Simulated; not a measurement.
# Simulated STM of Rh(332), part 3 of 3

Aim: Tersoff-Hamann images and vacuum spectra of Rh(332).

Plane-wave DFT, LDA, built-in PAW (the session's first sound run).

So far. Step 2 (Relaxation): The work function of the upper face is 5.35 eV. Step 3 (Band densities for the images): Over the biases and setpoints the corrugation runs from 1.1 to 1.6 Å.

## 4. The same run with other settings

Level of this step: plane-wave DFT, LDA, built-in PAW; Tersoff-Hamann images.

A run with a changed input: it repeats the earlier run that gave the images with kpoints.mp_grid.grid from [22, 6, 1] to [6, 2, 1]; its output block differs too.

input.yaml reads:

```yaml
crystal:
  lattice:
    - [2.68700577, 0.0, 0.0]
    - [0.0, 12.6031742, 0.0]
    - [0.0, 0.0, 25.9117899437]
  atoms:
    - { symbol: Rh, position: [0.5, 0.54545455, 0.3280360029] }
    - { symbol: Rh, position: [0.0, 0.72727273, 0.3436690935] }
    - { symbol: Rh, position: [0.5, 0.90909091, 0.3593021842] }
    - { symbol: Rh, position: [0.0, 0.09090909, 0.3749352748] }
    - { symbol: Rh, position: [0.5, 0.27272727, 0.3905683655] }
    - { symbol: Rh, position: [0.0, 0.45454545, 0.4062014561] }
    - { symbol: Rh, position: [0.5, 0.63636364, 0.4218345468] }
    - { symbol: Rh, position: [0.0, 0.8184599139, 0.4346693995] }
    - { symbol: Rh, position: [0.5, -0.0002742321, 0.450125049] }
    - { symbol: Rh, position: [0.0, 0.1820987319, 0.4654932096] }
    - { symbol: Rh, position: [0.5, 0.3641947683, 0.4815798368] }
    - { symbol: Rh, position: [0.0, 0.5460405932, 0.4975148618] }
    - { symbol: Rh, position: [0.5, 0.7270750209, 0.511881063] }
    - { symbol: Rh, position: [0.0, 0.9086540589, 0.5260784973] }
    - { symbol: Rh, position: [0.5, 0.090463747, 0.5411335921] }
    - { symbol: Rh, position: [0.0, 0.2703950655, 0.5566707889] }
    - { symbol: Rh, position: [0.5, 0.4529515718, 0.572355086] }
    - { symbol: Rh, position: [0.0, 0.6392542555, 0.5905749792] }
    - { symbol: Rh, position: [0.5, 0.8204358785, 0.6023027563] }
    - { symbol: Rh, position: [0.0, 0.0006269071, 0.616652405] }
    - { symbol: Rh, position: [0.5, 0.1816695847, 0.6320605811] }
    - { symbol: Rh, position: [0.0, 0.3603335015, 0.6471278119] }
    - { symbol: Rh, position: [0.5, 0.5360292517, 0.6606467933] }
kpoints:
  mp_grid: { grid: [6, 2, 1] }
hamiltonian:
  xc: lda
scf:
  occupations: { method: fermi_dirac, width: 0.05 }
  convergence: { dr2_threshold: 1.0e-09 }
  n_extra_bands: 42
efield:
  axis: 3
  dipole_correction: true
  ramp_position: 0.97
  ramp_width: 0.06
output:
  band_densities: [{ e_range: [-0.7, 0] }, { e_range: [0, 0.7] }]
  write_potential: true
  write_density: true
  volumetric_format: npy
```

Command:

```sh
$ dft run input.yaml --threads 4 --pin off --max-ram 12288MiB --backend cpu --events-out ev --progress --plain --runs-dir out
```

Numbers of over 12 decimals in the logs are rounded to 6 here.

Output:

```text
[...]
Crystal: 23 atoms, lattice volume = 877.498 Å³
Basis set: ecut = 420 eV, 17213 PW (Γ)
Bands: 238, of which v1, the nominal top of the filled ones, is band 196 counted from 1 (195 counted from 0)
Symmetry: 2 space group operations
[...]
k-points: 8 of 12
[...]
SCF iter   1: F=—  HF=-144396.465501 eV  |F-HF|=—  |Δ(HF+E_count)|=         —  Δρ=9.61e-3  dr2=1.19e0  ethr=1.77e-3  p=-0.006 e·Å  D=-1.28e-3 V/Å  ΔV_dip=0.03 eV  dr2_dipole=4.05e-2  V_vac-E_F(+/−)=5.09/5.05 eV  ⟨swp⟩=8.2  Hψ=8628  notcnv=0  defer=87
[...]
SCF iter  12: F=-144396.339067 eV  HF=-144396.339067 eV  |F-HF|=2.39e-9  |Δ(HF+E_count)|=   2.50e-9  Δρ=1.45e-7  dr2=2.64e-10  ethr=1.00e-12  p=-0.000 e·Å  D=-8.17e-5 V/Å  ΔV_dip=0.00 eV  dr2_dipole=2.51e-12  V_vac-E_F(+/−)=5.37/5.36 eV  ⟨swp⟩=17.5  Hψ=6543  notcnv=0
SCF 1 converged in 12 iterations: F = -144396.339067 eV  dr2 = 2.64e-10
[...]
SCF converged after 12 iterations
Free energy (F): -144396.339067 eV
[...]
Internal energy: -144396.030592 eV  (E = F + TS)
E sigma→0 (E₀):  -144396.184830 eV
Entropy (-TS):   -0.308474 eV (-13.412 meV/atom)
Fermi energy:    4.524444 eV
Dipole field:    D = -0.000081 V/Å  (p = -0.000391 e·Å, saw-weighted, corrected)
Work function:   Φ+ = 5.3662 eV   Φ− = 5.3641 eV
[...]
--- Band table (eV; the first three rows and the last of 8) ---
  k-point 0: bands = [... 192 lower, 4.1934, 4.2573, 4.2810, 4.3394, 4.4574, 4.4943, 4.5104, 4.5131, ... 38 higher]
  k-point 1: bands = [... 192 lower, 4.0794, 4.0866, 4.2414, 4.3265, 4.3612, 4.4061, 4.5146, 4.5714, ... 38 higher]
  k-point 2: bands = [... 192 lower, 4.0282, 4.1066, 4.1666, 4.1893, 4.2237, 4.2875, 4.3727, 4.4186, ... 38 higher]
  k-point 7: bands = [... 192 lower, 5.0573, 5.0695, 5.1209, 5.1236, 5.1297, 5.1560, 5.2410, 5.2788, ... 38 higher]
--- Band densities, each state counted as filled ---
  window                                       electrons  max residual (eV)  cut levels
  e_range: [-0.7, 0]                           26.500000             2.1e-6           0
  e_range: [0, 0.7]                            27.666667             3.1e-4           0
```

It took 2 min on 4 threads of Arm Neoverse V1, shared host; peak memory 4.3 GiB.

| quantity | this run | earlier run | difference |
| --- | --- | --- | --- |
| work function, upper face (eV) | 5.366 | 5.354 | 0.012 |
| dipole along the normal (e·Å) | -3.91e-4 | -1.97e-4 | -1.9e-4 |
| decay constant at -0.7 V (Å⁻¹) | 1.306 | 1.296 | 0.010 |
| corrugation at -0.7 V, setpoint from 3 Å (Å) | 1.324 | 1.368 | -0.043 |
| decay constant at +0.7 V (Å⁻¹) | 1.196 | 1.205 | -0.0091 |
| corrugation at +0.7 V, setpoint from 3 Å (Å) | 1.629 | 1.611 | 0.018 |

What moves beyond 0.01 in its unit (for the dipole 0.5 % and 5e-5 e·Å, for corrugations under 0.1 Å a tenth of their size): corrugation at -0.7 V, setpoint from 3 Å (-0.0432 Å), dipole along the normal (-0.000194 e·Å), corrugation at +0.7 V, setpoint from 3 Å (+0.0183 Å), work function, upper face (+0.0118 eV) and decay constant at -0.7 V (+0.0102 Å⁻¹).

The change shows in the results, which are not taken further.

## 5. The same run with other settings

An input spoilt on purpose, to show how the run answers: it repeats the earlier run that gave the images with efield.amplitude to 3.0, and scf.max_iter set to 60; its output block differs too.

input.yaml: that of step 4 with these lines changed.

```diff
@@ -30,3 +30,3 @@
 kpoints:
-  mp_grid: { grid: [6, 2, 1] }
+  mp_grid: { grid: [22, 6, 1] }
 hamiltonian:
@@ -37,2 +37,3 @@
   n_extra_bands: 42
+  max_iter: 60
 efield:
@@ -42,2 +43,3 @@
   ramp_width: 0.06
+  amplitude: 3.0
 output:
```

Output:

```text
scf.n_extra_bands = 42 over 196 filled bands (N_el = 391.0): the run solves 238 bands
Engine: dft, aarch64-unknown-linux-gnu
Pseudopotentials: kind: paw
Pseudopotential: Rh, paw, valence charge 17, recommended cutoff 420 eV (normal), Rh.paw
Functional definition: SPW92
  exchange = slater_x
  correlation = pw_c
Crystal: 23 atoms, lattice volume = 877.498 Å³
Basis set: ecut = 420 eV, 17213 PW (Γ)
Bands: 238, of which v1, the nominal top of the filled ones, is band 196 counted from 1 (195 counted from 0)
Symmetry: 2 space group operations
Space group: Pm (ITA 6), of the structure as read, at distance tolerance 9.6e-5 Å
k-points: 48 of 132 (time reversal used)
Non-local potential: Rh, projectors of the file, l = 0: 3, l = 1: 2, l = 2: 2, l = 3: 1
PAW form: soft (Blöchl's): semilocal exchange-correlation on the pseudo side does not see the compensation charge
PAW frozen core: Rh, regenerated for the run's functional, and the local potential with it (the file was generated under x = pbe(κ = 0.804, μ = 0.219515), c = pbe(β = 0.066725))
PAW one-centre angular grid: Rh, 590 points (default); XC on 64 Gauss nodes
Initial density: superposition of atomic densities (neutral atoms: chi_scale 0, normalization atom, screened)
Initial wavefunctions: pseudopotential atomic-orbital guess
Functional: x = slater, c = lda
SCF iter   1: F=—  HF=-144431.857002 eV  |F-HF|=—  |Δ(HF+E_count)|=         —  Δρ=1.06e-1  dr2=1.18e3  ethr=3.10e-3  p=7.353 e·Å  D=1.52e0 V/Å  ΔV_dip=-39.29 eV  dr2_dipole=4.31e2  V_vac-E_F(+/−)=25.88/5.58 eV  ⟨swp⟩=11.2  Hψ=70386  notcnv=0  defer=561
efield: sawtooth ramp at fractional position 0.9700 (set: `efield.ramp_position`, or a place that a band, a saddle search or an elastic batch's reference lends), width 0.0600; the density the first Hamiltonian is built on has a dipole p = 7.353 e·Å; the dipole correction subtracts the counter field D = 1.52e0 V/Å, which shifts the + side's vacuum level by -39.29 eV against the − side's; the planar-averaged density in the ramp window peaks in size at 1.2e-2 e/Å³
preconditioner: auto → LDOS  [metal: Δε(μ)=0.000 eV  Ē_g=6.475 eV  σ=0.050 eV  W_gap=0.00  n_scr=148 (ndim 8)  ℏωp=18.0 eV  f_vac=0.590  D(μ)=36.15/eV (n_scr^D=298)  β→1.0]
SCF iter   2: F=—  HF=-144436.472536 eV  |F-HF|=—  |Δ(HF+E_count)|=    4.62e0  Δρ=9.91e-2  dr2=3.95e2  ethr=3.10e-3  p=5.645 e·Å  D=1.16e0 V/Å  ΔV_dip=-30.16 eV  dr2_dipole=1.50e2  V_vac-E_F(+/−)=24.99/-3.62 eV  ⟨swp⟩=5.2  Hψ=32820  notcnv=0  defer=861
SCF iter   3: F=—  HF=-144407.684937 eV  |F-HF|=—  |Δ(HF+E_count)|=    2.88e1  Δρ=3.26e-2  dr2=3.72e1  ethr=3.10e-3  p=6.193 e·Å  D=1.28e0 V/Å  ΔV_dip=-33.09 eV  dr2_dipole=1.08e1  V_vac-E_F(+/−)=25.33/-0.57 eV  ⟨swp⟩=3.3  Hψ=30078  notcnv=0  defer=757
SCF iter   4: F=—  HF=-144405.794519 eV  |F-HF|=—  |Δ(HF+E_count)|=    1.89e0  Δρ=6.81e-3  dr2=1.12e0  ethr=3.10e-3  p=6.176 e·Å  D=1.27e0 V/Å  ΔV_dip=-33.00 eV  dr2_dipole=8.98e-2  V_vac-E_F(+/−)=25.09/-0.77 eV  ⟨swp⟩=2.8  Hψ=20235  notcnv=0  defer=804
SCF iter   5: F=—  HF=-144405.736660 eV  |F-HF|=—  |Δ(HF+E_count)|=   5.79e-2  Δρ=2.35e-3  dr2=1.97e-1  ethr=2.86e-4  p=6.179 e·Å  D=1.27e0 V/Å  ΔV_dip=-33.02 eV  dr2_dipole=5.26e-2  V_vac-E_F(+/−)=25.11/-0.74 eV  ⟨swp⟩=3.1  Hψ=23110  notcnv=0  defer=805
SCF iter   6: F=—  HF=-144405.734882 eV  |F-HF|=—  |Δ(HF+E_count)|=   1.78e-3  Δρ=1.13e-3  dr2=2.87e-2  ethr=5.04e-5  p=6.206 e·Å  D=1.28e0 V/Å  ΔV_dip=-33.16 eV  dr2_dipole=2.14e-3  V_vac-E_F(+/−)=25.11/-0.62 eV  ⟨swp⟩=3.0  Hψ=21903  notcnv=0  defer=805
SCF iter   7: F=—  HF=-144405.736137 eV  |F-HF|=—  |Δ(HF+E_count)|=   1.25e-3  Δρ=3.70e-4  dr2=3.36e-3  ethr=7.34e-6  p=6.220 e·Å  D=1.28e0 V/Å  ΔV_dip=-33.24 eV  dr2_dipole=7.65e-5  V_vac-E_F(+/−)=25.08/-0.58 eV  ⟨swp⟩=3.0  Hψ=19556  notcnv=0  defer=805
SCF iter   8: F=—  HF=-144405.736288 eV  |F-HF|=—  |Δ(HF+E_count)|=   1.52e-4  Δρ=1.40e-4  dr2=5.04e-4  ethr=8.59e-7  p=6.222 e·Å  D=1.28e0 V/Å  ΔV_dip=-33.25 eV  dr2_dipole=6.57e-7  V_vac-E_F(+/−)=25.07/-0.58 eV  ⟨swp⟩=3.0  Hψ=18511  notcnv=0  defer=805
SCF iter   9: F=—  HF=-144405.736445 eV  |F-HF|=—  |Δ(HF+E_count)|=   1.56e-4  Δρ=4.45e-5  dr2=8.16e-5  ethr=1.29e-7  p=6.224 e·Å  D=1.28e0 V/Å  ΔV_dip=-33.26 eV  dr2_dipole=5.00e-5  V_vac-E_F(+/−)=25.06/-0.57 eV  ⟨swp⟩=2.4  Hψ=18235  notcnv=0  defer=805
SCF iter  10: F=—  HF=-144405.736476 eV  |F-HF|=—  |Δ(HF+E_count)|=   3.14e-5  Δρ=2.16e-5  dr2=2.90e-5  ethr=2.09e-8  p=6.225 e·Å  D=1.28e0 V/Å  ΔV_dip=-33.26 eV  dr2_dipole=1.43e-5  V_vac-E_F(+/−)=25.06/-0.57 eV  ⟨swp⟩=2.9  Hψ=19902  notcnv=0  defer=805
SCF iter  11: F=—  HF=-144405.736225 eV  |F-HF|=—  |Δ(HF+E_count)|=   2.51e-4  Δρ=9.71e-6  dr2=2.37e-6  ethr=7.43e-9  p=6.226 e·Å  D=1.28e0 V/Å  ΔV_dip=-33.27 eV  dr2_dipole=1.10e-7  V_vac-E_F(+/−)=25.06/-0.57 eV  ⟨swp⟩=2.5  Hψ=17311  notcnv=0  defer=805
SCF iter  12: F=—  HF=-144405.736225 eV  |F-HF|=—  |Δ(HF+E_count)|=   9.55e-7  Δρ=3.65e-6  dr2=3.63e-7  ethr=6.07e-10  p=6.226 e·Å  D=1.28e0 V/Å  ΔV_dip=-33.27 eV  dr2_dipole=2.22e-12  V_vac-E_F(+/−)=25.06/-0.56 eV  ⟨swp⟩=3.1  Hψ=22555  notcnv=0  defer=805
```

Elapsed: 10 min, on 4 threads; peak memory 7.8 GiB.

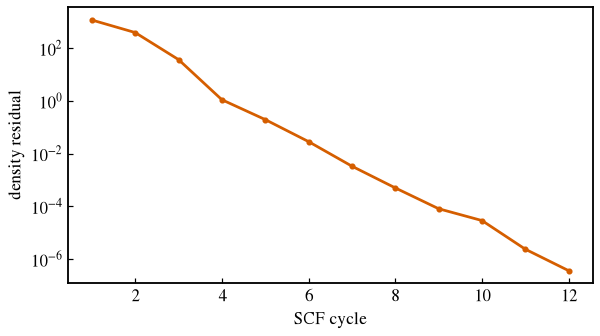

Residual by cycle in this run.

The run was cut off at its time limit.

After 12 cycles the residual stands at 3.6e-7.

The fault put into the input: a field far too strong.

## 6. Results

```json
{
 "work function": "5.35 eV",
 "filled states, sample bias -0.2 V, setpoint the mean density at 3 Å": "corrugation 1.6 Å, highest over Rh",
 "filled states, sample bias -0.2 V, setpoint the mean density at 5 Å": "corrugation 1.2 Å, highest over Rh",
 "filled states, sample bias -0.7 V, setpoint the mean density at 3 Å": "corrugation 1.4 Å, highest over Rh",
 "filled states, sample bias -0.7 V, setpoint the mean density at 5 Å": "corrugation 1.1 Å, highest over Rh",
 "filled states, sample bias -1.5 V, setpoint the mean density at 3 Å": "corrugation 1.3 Å, highest over Rh",
 "filled states, sample bias -1.5 V, setpoint the mean density at 5 Å": "corrugation 1.1 Å, highest over Rh",
 "empty states, sample bias +0.2 V, setpoint the mean density at 3 Å": "corrugation 1.5 Å, highest over Rh",
 "empty states, sample bias +0.2 V, setpoint the mean density at 5 Å": "corrugation 1.3 Å, highest over Rh",
 "empty states, sample bias +0.7 V, setpoint the mean density at 3 Å": "corrugation 1.6 Å, highest over Rh",
 "empty states, sample bias +0.7 V, setpoint the mean density at 5 Å": "corrugation 1.3 Å, highest over Rh",
 "empty states, sample bias +1.5 V, setpoint the mean density at 3 Å": "corrugation 1.5 Å, highest over Rh",
 "empty states, sample bias +1.5 V, setpoint the mean density at 5 Å": "corrugation 1.2 Å, highest over Rh"
}
```

The bright spots lie over Rh in the filled states and over Rh in the empty states, with corrugations from 1.1 to 1.6 Å. Between 3 and 5 Å the density falls as exp(−2κz) with κ from 1.13 to 1.32 Å⁻¹, so the current drops by a factor of 9.6 to 14 per ångström. On this stepped face the corrugation is mostly the profile of the step. The Tersoff-Hamann model takes an s-wave tip and leaves out forces between tip and sample. The in-plane cell was held at the value typed in, not relaxed. Spin-orbit coupling is left out, which matters for the bands of elements this heavy.

[Logs are printed without paths, hosts, clocks, repeated set-up lines and the standing remarks that a program may print on its own settings, such as how far it seeks lower states.]

[Hosts, paths, dates, database ids (printed as entryN), source tags and the programs' standing remarks are cut or masked in the printed files.]
